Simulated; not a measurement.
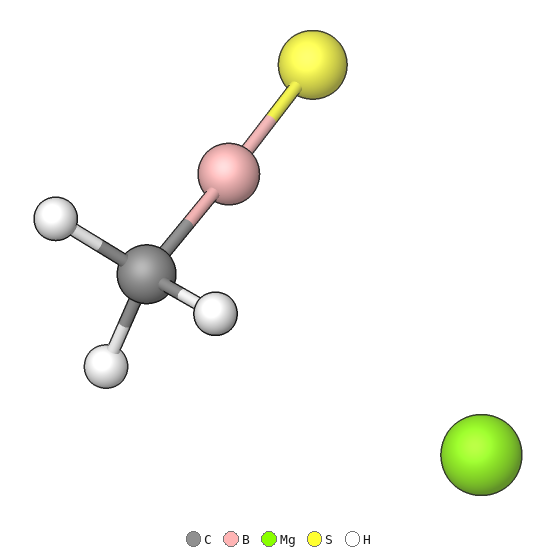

The geometry was computed by an optimisation with PBE0-D4/def2-TZVP. No frequency run is at hand to confirm it as a minimum. Method: RKS PBE0-D4/def2-TZVP.

**Give the dipole moment at this level.**

2.27 D.

**Give the dispersion correction at this level.**

−17.2 kJ/mol.

Run time: the PBE0-D4/def2-TZVP relaxation behind this (7 atoms in its input) took 41 s (wall time) on 2 threads of Arm Neoverse V1. The host was shared, and the program was a development build.
